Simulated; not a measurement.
# Transmission past a defect: Pt wire along [110], 2 atoms a period, NO placed on top of one Pt

What does the defect do to the conductance?

Main program and level: unnamed code; DFT PBE, plane waves, PAW; relaxation of a wire's period, in the first sound run; inputs show where later runs differ.

### Step 1. The structure

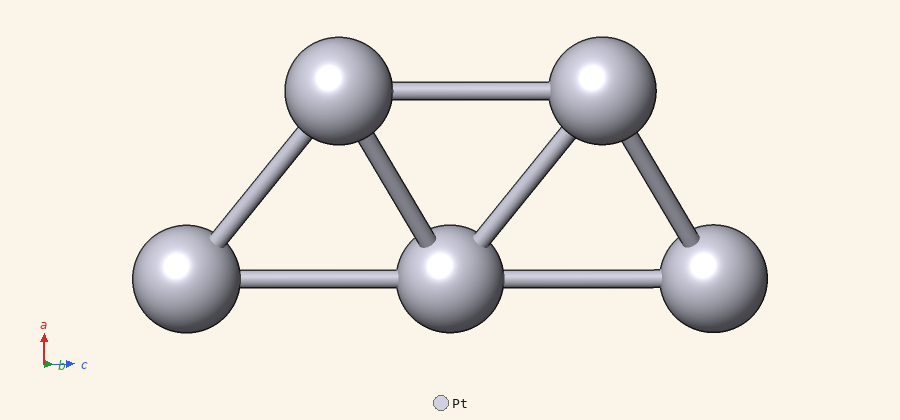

The cell as given, from the side, with the c axis across the page (platinum light grey). 1×1×2 cells are drawn. Some periodic images of atoms are drawn too.

The cell holds 2 atoms: 2 Pt. Its edges and angles: a = 8.785 Å, b = 8.204 Å, c = 2.807 Å, α = 90.0°, β = 90.0°, γ = 90.0°. Vacuum lies along a and b. The structure's axis is c.

### Step 2. Relaxing the period

Band widths follow the bond lengths, so the wire is relaxed first. The atoms and the third cell vector are free; the box across stays fixed as vacuum. Moments are seeded so that a magnetic state can form if it lies lower. A Fermi-Dirac smearing is set since the result may be a metal. The pressure printed is a third of the stress's trace over the whole box, vacuum included; only the stress along the axis is relaxed.

The input, input.yaml:

```yaml
crystal:
  lattice:
    - [8.785, 0.0, 0.0]
    - [0.0, 8.204, 0.0]
    - [0.0, 0.0, 2.8072139213]
  atoms:
    - { symbol: Pt, position: [0.387023335, 0.414431984, 0.0], spin: 0.48 }
    - { symbol: Pt, position: [0.612976665, 0.585520107, 0.5], spin: 0.48 }
magnetization:
  spin_polarized: true
kpoints:
  mp_grid: { grid: [1, 1, 29] }
scf:
  occupations: { method: fermi_dirac, width: 0.05 }
hamiltonian:
  xc: pbe
relax:
  cell: { fix: [a, b, alpha, beta, gamma] }
  max_steps: 60
```

Launch:

```
dft run input.yaml --threads 16 --pin off --max-ram 61440MiB --backend cuda --events-out ev --progress --plain --runs-dir out --max-vram 78GiB
```

Numbers of over 12 decimals in the logs are rounded to 6 here.

The log of the run:

```text
Engine: dft, aarch64-unknown-linux-gnu
Pseudopotentials: kind: paw
Pseudopotential: Pt, paw, valence charge 18, recommended cutoff 420 eV (normal), Pt.paw
Functional definition: PBE
  parameter kappa = 0.804
  parameter beta = 0.066725
  exchange = pbe_x(kappa = kappa, mu = beta*pi^2/3)
  correlation = pbe_c(beta = beta)
[...]
Crystal: 2 atoms, lattice volume = 202.322 Å³
Basis set: ecut = 420 eV, 3991 PW (Γ), exchange–correlation on 120×120×40 points (8 copies of the dense FFT grid, shifted against one another)
Bands: 23, of which v1, the nominal top of the filled ones, is band 18 counted from 1 (17 counted from 0)
Symmetry: 4 space group operations
Space group: P21/m (ITA 11), of the structure as read, at distance tolerance 5.9e-5 Å
Magnetic group: BNS 11.50 (UNI 57), of the structure as read, at distance tolerance 5.9e-5 Å
k-points: 15 of 29
Non-local potential: Pt, projectors of the file, l = 0: 3, l = 1: 2, l = 2: 2, l = 3: 1
PAW form: soft (Blöchl's): semilocal exchange-correlation on the pseudo side does not see the compensation charge
PAW one-centre angular grid: Pt, 590 points (default); XC on 64 Gauss nodes
Initial density: superposition of atomic densities (neutral atoms: chi_scale 0, normalization atom)
Starting moments: Σ|m| = 0.96 μB on 2 of 2 sites
Initial wavefunctions: pseudopotential atomic-orbital guess
[...]
Functional: x = pbe(κ = 0.804, μ = 0.219515), c = pbe(β = 0.066725)
SCF iter   1: F=—  HF=-25041.431608 eV  |F-HF|=—  |Δ(HF+E_count)|=         —  Δρ=1.36e-2 (↑1.23e-2 ↓1.36e-2)  dr2=1.54e0  dr2_m=1.67e-2  M=0.884 μB ∫|m|=0.889 μB  β_m=0.30  ethr=3.10e-3  ⟨swp⟩=5.3  Hψ=3053  notcnv=0
Mixer restart at iter 1: flushing history
preconditioner: auto → LDOS  [metal: Δε(μ)=0.011 eV  Ē_g=5.300 eV  σ=0.050 eV  W_gap=0.05  n_scr=20 (ndim 8)  ℏωp=11.7 eV  f_vac=0.661  D(μ)=7.20/eV (n_scr^D=54)]
spin=Collinear: LDOS preconditioning applied to the charge; magnetization (m = ρ↑ − ρ↓) channel mixes plain (no charge-response kernel on spin).
SCF iter   2: F=—  HF=-25041.279093 eV  |F-HF|=—  |Δ(HF+E_count)|=   1.53e-1  Δρ=8.03e-3 (↑7.20e-3 ↓8.03e-3)  dr2=3.95e-1  dr2_m=1.20e-2  M=0.880 μB ∫|m|=0.885 μB  β_m=0.45  ethr=3.10e-3  ⟨swp⟩=2.8  Hψ=1351  notcnv=0
[...]
SCF iter   4: F=—  HF=-25041.383753 eV  |F-HF|=—  |Δ(HF+E_count)|=         —  Δρ=9.69e-4 (↑6.41e-4 ↓9.69e-4)  dr2=1.79e-3  dr2_m=6.48e-4  M=0.893 μB ∫|m|=0.904 μB  β_m=0.60  ethr=5.84e-5  ⟨swp⟩=2.5  Hψ=1411  notcnv=0
Mixer restart at iter 4: flushing history
SCF iter   5: F=—  HF=-25041.386142 eV  |F-HF|=—  |Δ(HF+E_count)|=   2.39e-3  Δρ=5.88e-4 (↑3.63e-4 ↓5.88e-4)  dr2=6.47e-4  dr2_m=2.70e-4  M=0.898 μB ∫|m|=0.909 μB  β_m=0.80  ethr=4.97e-6  ⟨swp⟩=2.6  Hψ=1172  notcnv=0
[...]
SCF iter  11: F=-25041.387059 eV  HF=-25041.387059 eV  |F-HF|=7.64e-11  |Δ(HF+E_count)|=   1.76e-9  Δρ=8.57e-7 (↑3.68e-7 ↓8.57e-7)  dr2=8.04e-10  dr2_m=4.95e-10  M=0.911 μB ∫|m|=0.922 μB  ethr=2.21e-11  ⟨swp⟩=1.7  Hψ=2021  notcnv=0
SCF 1 converged in 11 iterations: F = -25041.387059 eV  dr2 = 8.04e-10
  greatest PAW one-centre occupation: 1.000 electrons in one spin orbital (limit 2), on the Pt atom at site 1 (counted from 0), in its partial waves of l = 0
relax step   1: F+E_penalty+E_count = -25041.38705932 eV  Δ(F+E_penalty+E_count) = +0.000e0 eV  max|allowed force component| = 1.525e0 eV/Å  Δτ_max = 0.0000 Å  P = -3.738 GPa  Ω = 202.322 Å³  fix = [a, b, alpha, beta, gamma]  reactions: a -2.483, b -1.267 GPa; gamma +1.681 GPa/rad  (11 SCF iters, dr2 threshold 1.00e-7 eV, accepted)
[...]
Crystal: 2 atoms, lattice volume = 192.279 Å³
Basis set: ecut = 420 eV, 3771 PW (Γ), exchange–correlation on 120×120×40 points (8 copies of the dense FFT grid, shifted against one another)
[...]
Starting moments: Σ|m| = 0.96 μB on 2 of 2 sites; this step starts from the density that it was given
[...]
iter 1 solved again at ethr=4.47e-4 eV; its pass at ethr=3.10e-3 eV (dr2=1.61e-1 eV) is discarded
SCF iter   1: F=—  HF=-25041.932253 eV  |F-HF|=—  |Δ(HF+E_count)|=         —  Δρ=8.66e-3 (↑8.56e-3 ↓8.66e-3)  dr2=1.64e-1  dr2_m=6.28e-2  M=0.546 μB ∫|m|=0.562 μB  β_m=0.30  ethr=4.47e-4  ⟨swp⟩=1.0  Hψ=3991  notcnv=0
[...]
SCF 2 converged in 12 iterations: F = -25041.905114 eV  dr2 = 8.47e-11
[...]
SCF 3 converged in 13 iterations: F = -25042.165078 eV  dr2 = 4.93e-10
[...]
SCF 4 converged in 10 iterations: F = -25042.199645 eV  dr2 = 1.45e-9
[...]
SCF 5 converged in 9 iterations: F = -25042.223440 eV  dr2 = 1.50e-8
[...]
SCF 6 converged in 9 iterations: F = -25042.225024 eV  dr2 = 3.40e-10
[...]
the starting moments were not kept: the SCF closed with an absolute magnetisation of 1.6e-6 μB, where they sum to 0.96 μB in size (2 sites). That is at most 0.1 of that sum. Measured as dr2_m measures the in/out step, that magnetisation stands 4.1e-13 eV from none, at or under the dr2_threshold of 2.0e-11 eV: it is no larger than a step whose dr2_m would equal this threshold.
SCF 7 converged in 9 iterations: F = -25042.221903 eV  dr2 = 2.30e-13
relax step   7: F+E_penalty+E_count = -25042.22190300 eV  Δ(F+E_penalty+E_count) = +3.121e-3 eV  max|allowed force component| = 8.083e-3 eV/Å  Δτ_max = 0.0000 Å  P = -0.036 GPa  Ω = 178.778 Å³  fix = [a, b, alpha, beta, gamma]  reactions: a -0.053, b -0.049 GPa; gamma +0.005 GPa/rad  stress off target by 5.30e-3 GPa on what of the cell is left free  SCF on the basis re-selected at this cell (its energy is not comparable with the rows above)  (9 SCF iters)
basis re-selected at this cell: Δ(F+E_penalty+E_count) = +3.121e-3 eV, ΔP = +0.003 GPa vs the last step (what re-selecting the basis moved, of the pressure what is left beyond the Pulay correction that the steps carried, after the strain that the cell walked since its last selection, with what the two solves' SCF thresholds leave and, on support functions, any second-order correction that the steps lacked; it is no measure of the basis error at this ecutwfc). The dense FFT grid was sized anew with the basis: this SCF ran on 60×60×18 points, the steps before it on 60×60×20, so part of this shift can come from that change (see relax.cell in the input reference). [rest of the remark cut]
SCF converged after 9 iterations
Magnetization: 0.0000 μB (18.0000 up, 18.0000 down)
Absolute magnetization: 0.0000 μB (∫|ρ↑−ρ↓|, with the PAW one-centre terms)
Spin contamination: 0.0000 ħ² per cell (⟨S²⟩ above its minimum at these occupations)
Per-site moments (μB) at R_I (Å): [(5.067762247150121e-7, 1.023224), (5.067762244830465e-7, 1.023224)]
Free energy (F): -25042.221903 eV
Harris-Foulkes:  -25042.221903 eV  (|F-HF|=1.09e-11)
Internal energy: -25042.188136 eV  (E = F + TS)
E sigma→0 (E₀):  -25042.205020 eV
Entropy (-TS):   -0.033767 eV (-16.883 meV/atom)
Fermi energy:    -0.956332 eV
--- Per-component energies (eV) ---
  E_band       = -1087.874397
  E_kinetic    = 1274.020913
  E_local      = -12228.874471  (includes V_loc(G=0)·N_el)
  E_nonlocal   = 402.790660
  E_hartree    = 5322.297258
  E_xc         = -519.400287
  E_vxc        = -599.568867  (∫ρ·V_xc dr)
  E_paw        = -18909.870967  (= ΣΔE_a)
  E_vpaw       = -580.837529  (= ΣTr[D̂ρ^β])
  E_aug_tail   = 0.000393  (compensation charges beyond the density's cutoff)
  E_ewald      = -383.151635
  E_smearing   = -0.033767  (= −TS)
  E_closure    = -0.000000  (closes the sum)
  Σ components = -25042.221903   (vs F -25042.221903, Δ=0.00e0)
--- Forces (eV/Å), atoms counted from 1 ---
  atom   1  Pt     0.00808306     0.00680188     0.00000000
  atom   2  Pt    -0.00808306    -0.00680188    -0.00000000
  max |Σ_I F_I| component: 1.73e-18 eV/Å
--- Stress (GPa, compression-positive) ---
       -0.052682      -0.004600      -0.000000
       -0.004599      -0.048921      -0.000000
       -0.000000      -0.000000      -0.005303
  P = ⅓ Tr σ = -0.0356 GPa (-0.356 kbar)
--- Band table (eV; the first three rows and the last of 30) ---
  k-point 0 ↑: bands = [... 14 lower, -1.8719, -1.7418, -1.0995, -0.6527, -0.3321, 0.0602, 1.8017, 1.9089, ... 1 higher]
  k-point 1 ↑: bands = [... 14 lower, -1.9518, -1.7505, -0.9813, -0.7060, -0.4418, -0.0773, 1.9063, 2.0476, ... 1 higher]
  k-point 2 ↑: bands = [... 14 lower, -1.9526, -1.7842, -0.8485, -0.7402, -0.7199, -0.3997, 2.1726, 2.3774, ... 1 higher]
  k-point 14 ↓: bands = [... 14 lower, -1.5567, -1.4742, -0.9323, -0.9021, 3.3048, 3.8937, 6.8826, 7.2333, ... 1 higher]
--- Relaxed structure (6 steps of the walk, 6 accepted, 1 SCFs on fresh bases) ---
  F+E_penalty+E_count = -25042.22190300 eV   max|allowed force component| = 8.083e-3 eV/Å   (the final SCF, on the basis selected at the relaxed cell)
  cell:  # Å, volume = 178.7781 Å³
    - [8.785, 0, 0]
    - [0, 8.204, 0]
    - [0, 0, 2.480544]
  atoms:
    - { symbol: Pt, position: [0.391542, 0.418336, 1.266682883828803e-18] }
    - { symbol: Pt, position: [0.608458, 0.581616, 0.5] }
```

The job ended after 6.1 s (1 × NVIDIA GB200 with 16 threads of Arm Neoverse V2, shared host; peak memory 1.2 GiB).

Step by step:

| step | energy less that of the first step (eV) | largest force component (eV/Å) | pressure (GPa) | volume (Å³) |
| --- | --- | --- | --- | --- |
| 1 | 0.0000 | 1.5247 | -3.74 | 202.32 |
| 2 | -0.5181 | 1.6076 | 0.90 | 192.28 |
| 3 | -0.7780 | 0.2523 | -1.25 | 184.79 |
| 4 | -0.8126 | 0.3394 | 0.11 | 176.04 |
| 5 | -0.8364 | 0.1458 | 0.19 | 178.65 |
| 6 | -0.8380 | 0.0087 | -0.04 | 178.78 |
| 7* | -0.8348 | 0.0081 | -0.04 | 178.78 |

Relaxation steps marked * repeat the geometry before them on a plane-wave basis chosen anew for their cell, so energy and pressure can jump there.

The run keeps the 4 symmetry operations that it works with, so distortions that break them were not tested.

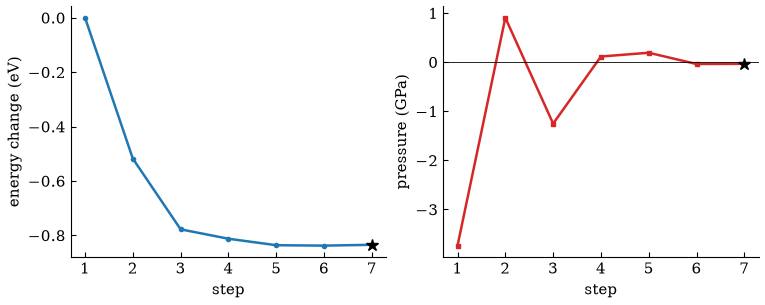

Energy and pressure along the relaxation. Stars mark steps on a basis chosen anew.

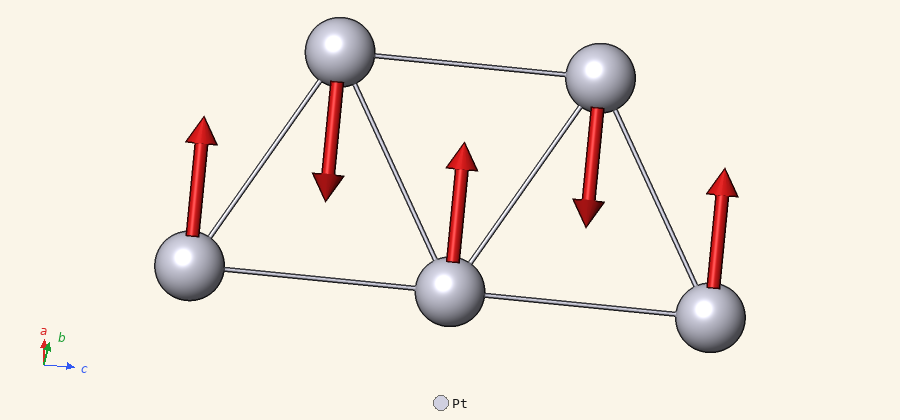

Displacements in the relaxation, exaggerated, measured against the changing cell; the longest in the cell stands for 0.05 Å. 1×1×2 cells are drawn. Some periodic images of atoms are drawn too.

| cell as run | before | after | change |
| --- | --- | --- | --- |
| c (Å) | 2.807 | 2.481 | -11.6 % |

The atoms that moved most (Å, along periodic axes as changes of fractional coordinates times the final cell, across vacuum about the mean position):

| atom | dx | dy | dz | length |
| --- | --- | --- | --- | --- |
| Pt1 | 0.040 | 0.032 | 0.000 | 0.051 |
| Pt2 | -0.040 | -0.032 | 0.000 | 0.051 |

The relaxed structure:

```xyz
2
Lattice="8.7850 0.0000 0.0000 0.0000 8.2040 0.0000 0.0000 0.0000 2.4805" Properties=species:S:1:pos:R:3
Pt    3.4397    3.4320    0.0000
Pt    5.3453    4.7716    1.2403
```

This step gave:

* energy at zero smearing: -25042.2050 eV
* cell length along the wire: 2.481 Å

The cell's length comes to 2.481 Å with no moment.

### Step 3. Bands of the perfect wire

This step: DFT PBE, plane waves, PAW; channels and complex bands of a perfect wire.

At the relaxed period the Bloch states of the perfect wire are found at each energy: those that move forward count the open channels, and those that decay describe how a disturbance dies away inside the wire itself. An energy step of 0.035 eV is under the 0.039 eV that the program asks for its thermal average at 300 K.

The input, input.yaml:

```yaml
crystal:
  lattice:
    - [8.785, 0.0, 0.0]
    - [0.0, 8.204, 0.0]
    - [0.0, 0.0, 2.4805436507]
  atoms:
    - { symbol: Pt, position: [0.391542048, 0.418335964, 0.0] }
    - { symbol: Pt, position: [0.608457952, 0.581616127, 0.5] }
kpoints:
  mp_grid: { grid: [1, 1, 33] }
scf:
  occupations: { method: fermi_dirac, width: 0.05 }
hamiltonian:
  xc: pbe
output:
  transmission:
    e_range: [-1.5, 1.5]
    de: 0.035
    kmesh: [1, 1]
    reduced_basis: true
    leads: [[0, 0]]
```

The log of the run:

```text
[...]
device memory: the entry about to start is reckoned to put 1.4 GiB on a device that reports 114.6 GiB free (of which the cap on the GPU budget leaves the run 78.0 GiB)
GPU FFT provider: cuFFT
GPU libraries: cuBLAS 13.8.1, cuFFT 12.4.0, cuSOLVER 12.3.2
GPU matrix products: emulated (plane waves: as basis.precision tells), large ones in fixed point in workspaces of 1.00 GiB
Crystal: 2 atoms, lattice volume = 178.778 Å³
Basis set: ecut = 420 eV, 3515 PW (Γ)
Bands: 22, of which v1, the nominal top of the filled ones, is band 18 counted from 1 (17 counted from 0)
Symmetry: 4 space group operations
[...]
k-points: 17 of 33
[...]
GPU buffer pool allocated for 64800 grid points (all kernels)
GPU transforms: local potential and band sums: pruned to the plane-wave sphere, on 60×54×18
[...]
SCF iter   1: F=—  HF=-25042.251251 eV  |F-HF|=—  |Δ(HF+E_count)|=         —  Δρ=1.30e-2  dr2=1.57e-1  ethr=1.77e-3  ⟨swp⟩=5.3  Hψ=1720  notcnv=0
[...]
SCF iter   8: F=-25042.214481 eV  HF=-25042.214481 eV  |F-HF|=1.37e-8  |Δ(HF+E_count)|=   6.74e-8  Δρ=2.76e-6  dr2=1.74e-8  ethr=2.78e-10  ⟨swp⟩=3.9  Hψ=971  notcnv=0
SCF 1 converged in 8 iterations: F = -25042.214481 eV  dr2 = 1.74e-8
[...]
transmission: 4 of 4 steps passed
SCF converged after 8 iterations
Free energy (F): -25042.214481 eV
[...]
Internal energy: -25042.172428 eV  (E = F + TS)
E sigma→0 (E₀):  -25042.193454 eV
Entropy (-TS):   -0.042053 eV (-21.027 meV/atom)
Fermi energy:    -0.957403 eV
[...]
--- Band table (eV; the first three rows and the last of 17) ---
  k-point 0: bands = [... 14 lower, -1.8587, -1.7413, -1.0963, -0.6495, -0.3292, 0.0728, 1.8033, 1.9115]
  k-point 1: bands = [... 14 lower, -1.9344, -1.7479, -1.0014, -0.6910, -0.4147, -0.0355, 1.8849, 2.0206]
  k-point 2: bands = [... 14 lower, -1.9593, -1.7720, -0.8048, -0.7983, -0.6387, -0.3004, 2.0990, 2.2901]
  k-point 16: bands = [... 14 lower, -1.5484, -1.4762, -0.9220, -0.8942, 3.3678, 3.8869, 6.8985, 7.2104]
--- Transmission ---
  basis      : 635 plane waves across, 4 finite elements along
  points     : 1, standing for a mesh of 1 x 1
  on the GPU : 1 of these points
  filling    : by the input's occupations and mesh, since the crystals that have channels conduct as metals do. If one of these is a semiconductor, that mesh has misplaced its level
  energies   : 86 from -1.500000 to 1.475000 eV about the Fermi level, 0.035000 eV apart; the leads are filled to 0.000000 eV, and channels, transmission and decay are at 0.005000 eV
  crystal 0  : Pt2, at the sites [0, 0], period 2.4805 Å: whole cells are its period
    offset         : up to 0.0000 Å between an atom of the period and one for which it stands
    filled         : 3.9 meV under the level at which it is neutral
    channels       : 7.000000e0 a spin
    conductance    : 7.3505e14 S/m² at 300 K; may be off by some 0.0 % by where its bands' edges are placed, 0.3 % from the distance to neutral
```

Wall time 23 s (1 × NVIDIA GB200 with 16 threads); peak memory 4.2 GiB.

Numbers from this step:

| Property | Result |
| --- | --- |
| energy at zero smearing | -25042.1935 eV |
| channels of the lower lead | 7 |
| conductance of the lead as this run defines it | 6.837 G₀ |
| band gap on the path through both edges | 0 eV |

The open channels of the lead, one spin by energy, zero at the Fermi level:

| energy (eV) | open channels of the lead, one spin |
| --- | --- |
| -1.395 | 7 |
| -1.185 | 7 |
| -1.010 | 6 |
| -0.800 | 9 |
| -0.590 | 8 |
| -0.415 | 6 |
| -0.205 | 6 |
| 0.005 | 7 |
| 0.215 | 5 |
| 0.390 | 4 |
| 0.600 | 4 |
| 0.810 | 3 |
| 0.985 | 3 |
| 1.195 | 2 |
| 1.405 | 2 |

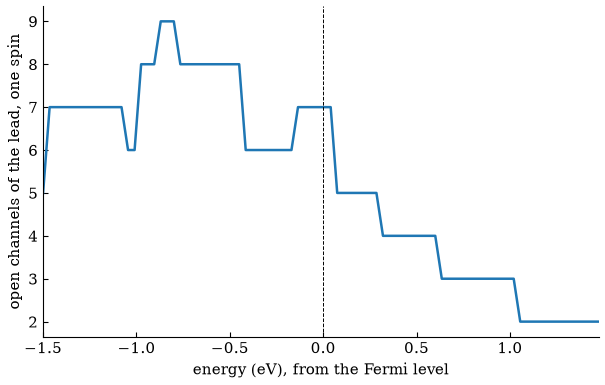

Open channels of the lead, one spin against energy.

The slowest values at each energy, most degenerate partners merged, listed up to 1.5 1/Å. Im kz of the slowest decaying states against energy, zero at the Fermi level:

| energy (eV) | decay 1 (Å⁻¹) | decay 2 (Å⁻¹) | decay 3 (Å⁻¹) | decay 4 (Å⁻¹) |
| --- | --- | --- | --- | --- |
| -1.5000 | 0.0247 | 0.267 | 0.544 | 0.911 |
| -1.2550 | 0.203 | 0.384 | 0.817 | 1.11 |
| -1.0100 | 0.0282 | 0.114 | 0.686 | 1.08 |
| -0.7650 | 0.0768 | 0.147 | 0.411 | 1.04 |
| -0.4850 | 0.0995 | 0.288 | 1.00 | 1.20 |
| -0.2400 | 0.0686 | 0.306 | 0.366 | 0.970 |
| 0.0050 | 0.445 | 0.541 | 0.936 | 1.15 |
| 0.2500 | 0.168 | 0.536 | 0.641 | 0.906 |
| 0.4950 | 0.155 | 0.250 | 0.605 | 0.713 |
| 0.7400 | 0.0838 | 0.225 | 0.308 | 0.659 |
| 0.9850 | 0.140 | 0.270 | 0.354 | 0.704 |
| 1.2650 | 0.102 | 0.172 | 0.307 | 0.400 |

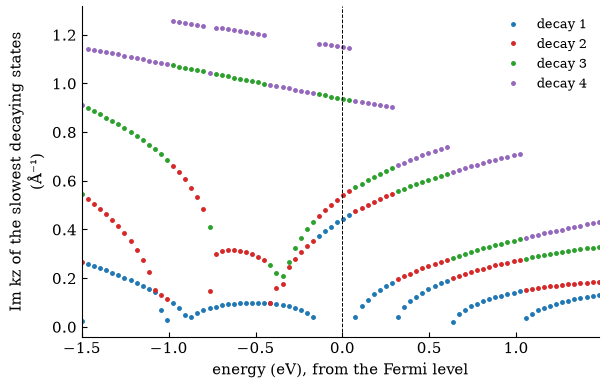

Im kz of the slowest decaying states against energy.

By hand: the program gives 7.3505 × 10^14 S/m² over the cell's cross-section of 72.07 Å² = 7.207 × 10^-19 m², so one cell conducts 5.298 × 10^-4 S. Divided by G0 = 2e²/h = 7.748 × 10^-5 S this is 6.84 G0, a resistance of 1.89 kΩ.

At the computed energy nearest the Fermi level there are 7 channels a spin, and the thermal average gives 6.84 G₀.

(Continued in part 2 of 3.)

[Logs are printed without paths, hosts, clocks, repeated set-up lines and the standing remarks that a program may print on its own settings, such as how far it seeks lower states.]

[Hosts, paths, dates, database ids (printed as entryN), source tags and the programs' standing remarks are cut or masked in the printed files.]
